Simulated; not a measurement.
# Filling a hard-walled sphere of radius 4.64 bohr*, with a point charge of +1 at the centre, 1 to 9 electrons, part 2 of 2

a radial solver, non-relativistic spin-polarised Kohn-Sham, LDA (Slater exchange, Perdew-Wang correlation), spherically averaged shells. Earlier steps stand in the parts before.

## 7. 6 electrons

Trying: add 1p down. Settings of this run:

```ini
kind = hard wall
xc = PW
radius = 4.64  # bohr
z = 1  # e
electrons = 6
background = 0  # e
configuration = 1s2 1p(up 3, down 1)
```

Main fields of the result record, rounded:

```text
{
  "status": "converged",
  "energy_total [hartree]": 4.16138787,
  "energy_kinetic [hartree]": 2.500734,
  "energy_external [hartree]": -2.808114,
  "energy_hartree [hartree]": 6.033958,
  "energy_xc [hartree]": -1.56519,
  "energy_background [hartree]": 0.0,
  "orbitals [level, occupation, hartree, mean radius in bohr]": [
    ["1s up", 1, 1.4381, 2.19382],
    ["1p up", 3, 1.69059, 2.90252],
    ["1s down", 1, 1.47285, 2.13542],
    ["1p down", 1, 1.73538, 2.90201]
  ],
  "r2_mean [bohr^2]": 7.834388,
  "mag [bohr magneton]": 2,
  "err": 4.4e-10
}
```

Trying: add 2s up. Changed: configuration = 1s2 1p(up 3, down 0) 2s(up 1, down 0).

Result:

```text
{
  "status": "converged",
  "energy_total [hartree]": 4.34940151,
  "energy_kinetic [hartree]": 2.994774,
  "energy_external [hartree]": -3.160558,
  "energy_hartree [hartree]": 6.1886,
  "energy_xc [hartree]": -1.673415,
  "energy_background [hartree]": 0.0,
  "orbitals [level, occupation, hartree, mean radius in bohr]": [
    ["1s up", 1, 1.45333, 2.29982],
    ["1p up", 3, 1.68677, 2.92735],
    ["2s up", 1, 1.95663, 2.08499],
    ["1s down", 1, 1.54887, 2.36971]
  ],
  "r2_mean [bohr^2]": 7.664901,
  "mag [bohr magneton]": 4,
  "err": 3e-11
}
```

Trying: add 1d up. Changed: configuration = 1s2 1p(up 3, down 0) 1d(up 1, down 0).

Result:

```text
{
  "status": "converged",
  "energy_total [hartree]": 4.36168648,
  "energy_kinetic [hartree]": 2.811514,
  "energy_external [hartree]": -2.803065,
  "energy_hartree [hartree]": 5.981272,
  "energy_xc [hartree]": -1.628035,
  "energy_background [hartree]": 0.0,
  "orbitals [level, occupation, hartree, mean radius in bohr]": [
    ["1s up", 1, 1.41581, 2.20239],
    ["1p up", 3, 1.66708, 2.89964],
    ["1d up", 1, 1.93681, 3.11828],
    ["1s down", 1, 1.4838, 2.05602]
  ],
  "r2_mean [bohr^2]": 7.970834,
  "mag [bohr magneton]": 4,
  "err": 9.2e-10
}
```

Trying: move 1p up to 1p down. Changed: configuration = 1s2 1p(up 2, down 2).

Result:

```text
{
  "status": "converged",
  "energy_total [hartree]": 4.18352737,
  "energy_kinetic [hartree]": 2.499563,
  "energy_external [hartree]": -2.805511,
  "energy_hartree [hartree]": 6.031703,
  "energy_xc [hartree]": -1.542226,
  "energy_background [hartree]": 0.0,
  "orbitals [level, occupation, hartree, mean radius in bohr]": [
    ["1s up", 1, 1.45334, 2.16766],
    ["1p up", 2, 1.71026, 2.90244],
    ["1s down", 1, 1.45334, 2.16766],
    ["1p down", 2, 1.71026, 2.90244]
  ],
  "r2_mean [bohr^2]": 7.839467,
  "mag [bohr magneton]": 0,
  "err": 1.4e-09
}
```

| candidate | configuration | above the lowest (hartree*) |
| --- | --- | --- |
| add 1p down | 1s2 1p(up 3, down 1) | lowest |
| add 2s up | 1s2 1p(up 3, down 0) 2s(up 1, down 0) | 0.188 |
| add 1d up | 1s2 1p(up 3, down 0) 1d(up 1, down 0) | 0.200 |
| move 1p up to 1p down | 1s2 1p(up 2, down 2) | 0.0221 |

Lowest: 1s2 1p(up 3, down 1).

From the same record, its empty bound levels (hartree) and its density (bohr, e/bohr³):

```text
empty: [["1d up", 1.9598], ["2s up", 1.9338], ["1f up", 2.2944], ["1d down", 2.0047], ["2s down", 1.9582], ["1f down", 2.3384]]
r: [0.112, 0.3439, 0.5759, 0.8079, 1.04, 1.272, 1.504, 1.736, 1.968, 2.2, 2.432, 2.664, 2.896, 3.128, 3.36, 3.591, 3.823, 4.055, 4.287, 4.519]
n: [0.1957, 0.1268, 0.08615, 0.06228, 0.0484, 0.04048, 0.0361, 0.03375, 0.03244, 0.03145, 0.03023, 0.02839, 0.02566, 0.02199, 0.01756, 0.01278, 0.008136, 0.00423, 0.001505, 0.0001683]
```

## 8. Electron number 7

Trying: add 1p down. Settings of this run:

```ini
kind = hard wall
xc = PW
radius = 4.64  # bohr
z = 1  # e
electrons = 7
background = 0  # e
configuration = 1s2 1p(up 3, down 2)
```

Main fields of the result record, rounded:

```text
{
  "status": "converged",
  "energy_total [hartree]": 6.02830249,
  "energy_kinetic [hartree]": 3.004267,
  "energy_external [hartree]": -3.089922,
  "energy_hartree [hartree]": 7.969209,
  "energy_xc [hartree]": -1.855251,
  "energy_background [hartree]": 0.0,
  "orbitals [level, occupation, hartree, mean radius in bohr]": [
    ["1s up", 1, 1.74076, 2.26049],
    ["1p up", 3, 1.97949, 2.94094],
    ["1s down", 1, 1.75656, 2.23572],
    ["1p down", 2, 1.9992, 2.94093]
  ],
  "r2_mean [bohr^2]": 8.255902,
  "mag [bohr magneton]": 1,
  "err": 1.6e-09
}
```

Trying: add 2s up. Changed: configuration = 1s2 1p(up 3, down 1) 2s(up 1, down 0).

Result:

```text
{
  "status": "converged",
  "energy_total [hartree]": 6.24834054,
  "energy_kinetic [hartree]": 3.514571,
  "energy_external [hartree]": -3.45854,
  "energy_hartree [hartree]": 8.129907,
  "energy_xc [hartree]": -1.937597,
  "energy_background [hartree]": 0.0,
  "orbitals [level, occupation, hartree, mean radius in bohr]": [
    ["1s up", 1, 1.75542, 2.37188],
    ["1p up", 3, 1.97563, 2.96529],
    ["2s up", 1, 2.25102, 2.04308],
    ["1s down", 1, 1.82304, 2.48059],
    ["1p down", 1, 2.02773, 2.973]
  ],
  "r2_mean [bohr^2]": 8.091524,
  "mag [bohr magneton]": 3,
  "err": 4.3e-11
}
```

Trying: add 2s down. Changed: configuration = 1s2 1p(up 3, down 1) 2s(up 0, down 1).

Result:

```text
{
  "status": "converged",
  "energy_total [hartree]": 6.26919245,
  "energy_kinetic [hartree]": 3.52411,
  "energy_external [hartree]": -3.456592,
  "energy_hartree [hartree]": 8.1196,
  "energy_xc [hartree]": -1.917925,
  "energy_background [hartree]": 0.0,
  "orbitals [level, occupation, hartree, mean radius in bohr]": [
    ["1s up", 1, 1.783, 2.50914],
    ["1p up", 3, 1.9836, 2.9713],
    ["1s down", 1, 1.78654, 2.3214],
    ["1p down", 1, 2.01426, 2.96554],
    ["2s down", 1, 2.26837, 2.07909]
  ],
  "r2_mean [bohr^2]": 8.10932,
  "mag [bohr magneton]": 1,
  "err": 1.7e-09
}
```

| candidate | configuration | above the lowest (hartree*) |
| --- | --- | --- |
| add 1p down | 1s2 1p(up 3, down 2) | lowest |
| add 2s up | 1s2 1p(up 3, down 1) 2s(up 1, down 0) | 0.220 |
| add 2s down | 1s2 1p(up 3, down 1) 2s(up 0, down 1) | 0.241 |

The series goes on from 1s2 1p(up 3, down 2).

## 9. 8 electrons

Trying: add 1p down. Settings of this run:

```ini
kind = hard wall
xc = PW
radius = 4.64  # bohr
z = 1  # e
electrons = 8
background = 0  # e
configuration = 1s2 1p6
```

Main fields of the result record, rounded:

```text
{
  "status": "converged",
  "energy_total [hartree]": 8.16067492,
  "energy_kinetic [hartree]": 3.53255,
  "energy_external [hartree]": -3.370774,
  "energy_hartree [hartree]": 10.17239,
  "energy_xc [hartree]": -2.173492,
  "energy_background [hartree]": 0.0,
  "orbitals [level, occupation, hartree, mean radius in bohr]": [
    ["1s up", 1, 2.03931, 2.32498],
    ["1p up", 3, 2.26579, 2.97592],
    ["1s down", 1, 2.03931, 2.32498],
    ["1p down", 3, 2.26579, 2.97592]
  ],
  "r2_mean [bohr^2]": 8.60618,
  "mag [bohr magneton]": 0,
  "err": 5.5e-10,
  "alpha [bohr^3]": 39.505
}
```

Trying: add 2s up. Changed: configuration = 1s2 1p(up 3, down 2) 2s(up 1, down 0).

Result:

```text
{
  "status": "converged",
  "energy_total [hartree]": 8.40697698,
  "energy_kinetic [hartree]": 4.058484,
  "energy_external [hartree]": -3.75678,
  "energy_hartree [hartree]": 10.34149,
  "energy_xc [hartree]": -2.236217,
  "energy_background [hartree]": 0.0,
  "orbitals [level, occupation, hartree, mean radius in bohr]": [
    ["1s up", 1, 2.054, 2.44101],
    ["1p up", 3, 2.26247, 2.99987],
    ["2s up", 1, 2.54458, 2.00231],
    ["1s down", 1, 2.09947, 2.57153],
    ["1p down", 2, 2.2902, 3.00823]
  ],
  "r2_mean [bohr^2]": 8.443347,
  "mag [bohr magneton]": 2,
  "err": 4.9e-11
}
```

Trying: add 2s down. Changed: configuration = 1s2 1p(up 3, down 2) 2s(up 0, down 1).

Result:

```text
{
  "status": "converged",
  "energy_total [hartree]": 8.41612336,
  "energy_kinetic [hartree]": 4.063446,
  "energy_external [hartree]": -3.756542,
  "energy_hartree [hartree]": 10.337,
  "energy_xc [hartree]": -2.227779,
  "energy_background [hartree]": 0.0,
  "orbitals [level, occupation, hartree, mean radius in bohr]": [
    ["1s up", 1, 2.08144, 2.58274],
    ["1p up", 3, 2.27064, 3.0074],
    ["1s down", 1, 2.06847, 2.41934],
    ["1p down", 2, 2.27997, 2.9998],
    ["2s down", 1, 2.55231, 2.01726]
  ],
  "r2_mean [bohr^2]": 8.450064,
  "mag [bohr magneton]": 0,
  "err": 2.7e-10
}
```

| candidate | configuration | above the lowest (hartree*) |
| --- | --- | --- |
| add 1p down | 1s2 1p6 | lowest |
| add 2s up | 1s2 1p(up 3, down 2) 2s(up 1, down 0) | 0.246 |
| add 2s down | 1s2 1p(up 3, down 2) 2s(up 0, down 1) | 0.255 |

Lowest: 1s2 1p6.

From the same record, its empty bound levels (hartree) and its density (bohr, e/bohr³):

```text
empty: [["1d up", 2.521], ["2s up", 2.5148], ["1f up", 2.8443], ["1d down", 2.521], ["2s down", 2.5148], ["1f down", 2.8443]]
r: [0.1173, 0.349, 0.5807, 0.8124, 1.044, 1.276, 1.508, 1.739, 1.971, 2.203, 2.434, 2.666, 2.898, 3.129, 3.361, 3.593, 3.824, 4.056, 4.288, 4.52]
n: [0.1545, 0.1011, 0.07011, 0.05255, 0.04297, 0.03818, 0.03632, 0.03618, 0.03691, 0.03784, 0.03836, 0.03788, 0.03593, 0.03227, 0.0269, 0.02031, 0.01339, 0.007149, 0.002587, 0.000289]
```

## 10. 9 electrons

Trying: add 2s up. Settings of this run:

```ini
kind = hard wall
xc = PW
radius = 4.64  # bohr
z = 1  # e
electrons = 9
background = 0  # e
configuration = 1s2 1p6 2s(up 1, down 0)
```

Main fields of the result record, rounded:

```text
{
  "status": "converged",
  "energy_total [hartree]": 10.829548,
  "energy_kinetic [hartree]": 4.625583,
  "energy_external [hartree]": -4.053694,
  "energy_hartree [hartree]": 12.81901,
  "energy_xc [hartree]": -2.561352,
  "energy_background [hartree]": 0.0,
  "orbitals [level, occupation, hartree, mean radius in bohr]": [
    ["1s up", 1, 2.34893, 2.50677],
    ["1p up", 3, 2.54697, 3.0316],
    ["2s up", 1, 2.83664, 1.9631],
    ["1s down", 1, 2.37572, 2.64957],
    ["1p down", 3, 2.55517, 3.04023]
  ],
  "r2_mean [bohr^2]": 8.743942,
  "mag [bohr magneton]": 1,
  "err": 4.5e-11
}
```

Trying: add 1d up. Changed: configuration = 1s2 1p6 1d(up 1, down 0).

Result:

```text
{
  "status": "converged",
  "energy_total [hartree]": 10.80959,
  "energy_kinetic [hartree]": 4.375126,
  "energy_external [hartree]": -3.639271,
  "energy_hartree [hartree]": 12.58302,
  "energy_xc [hartree]": -2.509283,
  "energy_background [hartree]": 0.0,
  "orbitals [level, occupation, hartree, mean radius in bohr]": [
    ["1s up", 1, 2.31323, 2.39587],
    ["1p up", 3, 2.52761, 3.00642],
    ["1d up", 1, 2.77722, 3.19239],
    ["1s down", 1, 2.32425, 2.35953],
    ["1p down", 3, 2.54414, 3.00058]
  ],
  "r2_mean [bohr^2]": 8.985301,
  "mag [bohr magneton]": 1,
  "err": 7.9e-11
}
```

Trying: move 1d up to 2s up: the same state as a run above.

| candidate | configuration | above the lowest (hartree*) |
| --- | --- | --- |
| add 2s up | 1s2 1p6 2s(up 1, down 0) | 0.0200 |
| add 1d up | 1s2 1p6 1d(up 1, down 0) | lowest |
| move 1d up to 2s up | 1s2 1p6 2s(up 1, down 0) | 0.0200 |

Kept: 1s2 1p6 1d(up 1, down 0).

## 11. Trends over these counts

| N | configuration | unpaired | chemical potential (hartree*) | addition energy (hartree*) | rms radius (bohr*) |
| --- | --- | --- | --- | --- | --- |
| 1 | 1s(up 1, down 0) | 1 | -0.4699 | 0.524 | 1.65 |
| 2 | 1s2 | 0 | 0.05450 | 0.667 | 1.98 |
| 3 | 1s2 1p(up 1, down 0) | 1 | 0.7211 | 0.266 | 2.37 |
| 4 | 1s2 1p(up 2, down 0) | 2 | 0.9875 | 0.274 | 2.57 |
| 5 | 1s2 1p(up 3, down 0) | 3 | 1.262 | 0.345 | 2.70 |
| 6 | 1s2 1p(up 3, down 1) | 2 | 1.606 | 0.260 | 2.80 |
| 7 | 1s2 1p(up 3, down 2) | 1 | 1.867 | 0.265 | 2.87 |
| 8 | 1s2 1p6 | 0 | 2.132 | 0.517 | 2.93 |
| 9 | 1s2 1p6 1d(up 1, down 0) | 1 | 2.649 | - | 3.00 |

Chemical potential E(N) - E(N-1); addition energy E(N+1) + E(N-1) - 2E(N).

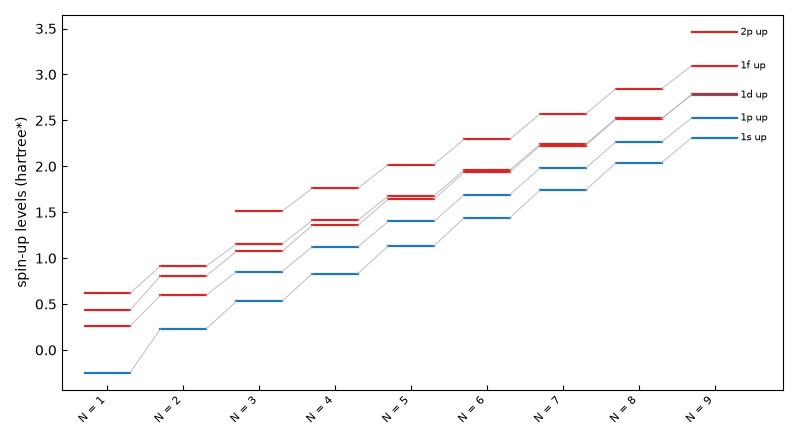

Spin-up levels of the kept configurations; wholly or partly filled blue, empty red.

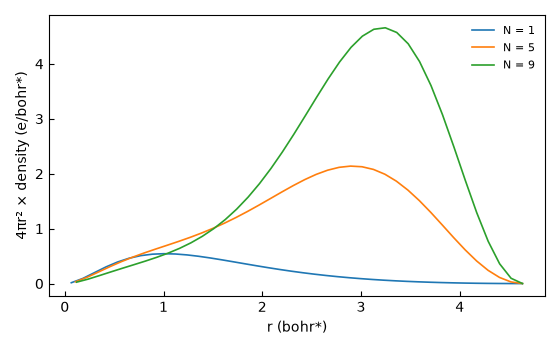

Radial distributions of the electrons.

## 12. Outcome

What follows sums up all 2 parts.

| quantity | value |
| --- | --- |
| closed shells at N | 2 and 8 |
| largest addition energy | 0.667 hartree* at N = 2 (of N = 1 to 8) |
| most unpaired electrons | 3 at N = 5 |
| polarisability at N = 2 | 10.90 bohr*³ |
| configuration at N = 9 | 1s2 1p6 1d(up 1, down 0) |

In words: All occupied shells are full at N = 2 and 8; the largest second difference falls on N = 2. Among the lowest states kept at each count, up to 3 electrons are unpaired (N = 5), since exchange favours parallel spins. Only a few candidates are tried at each count, so a lower state may have been missed.
